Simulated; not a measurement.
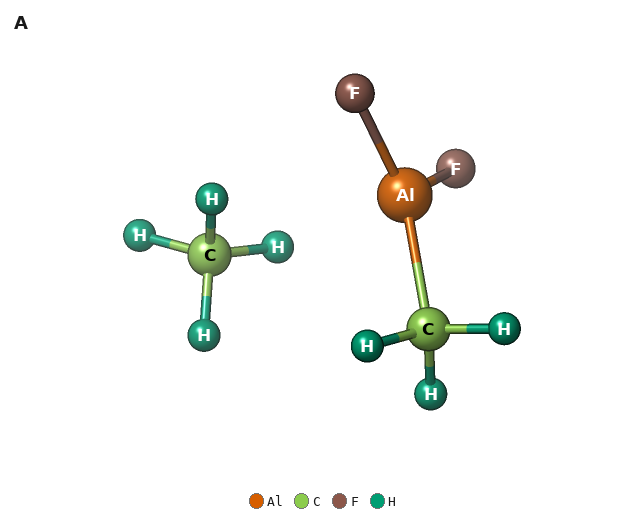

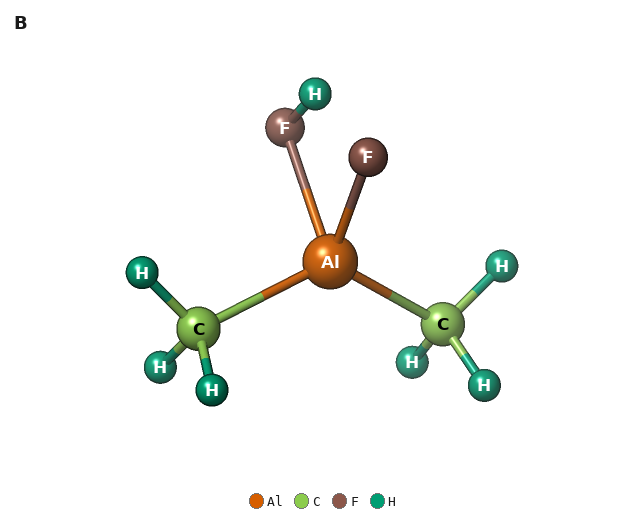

2 stationary structures of one formula. Geometries: PBE0-D4/def2-TZVP. Electronic energies: PBE-D4/def2-TZVPP, without zero-point energy. Each is one conformer, not always the lowest.

Rank them by energy, lowest first.

Answer. A is lowest (a minimum); B lies 143.6 kJ/mol above it (a minimum).

Run times: two timed runs behind this (PBE-D4/def2-TZVPP; inputs of 12 atoms) took 1.2 s of wall time each, on 8 threads of Arm Neoverse V1. The hosts were shared with other jobs. The program was a development build.
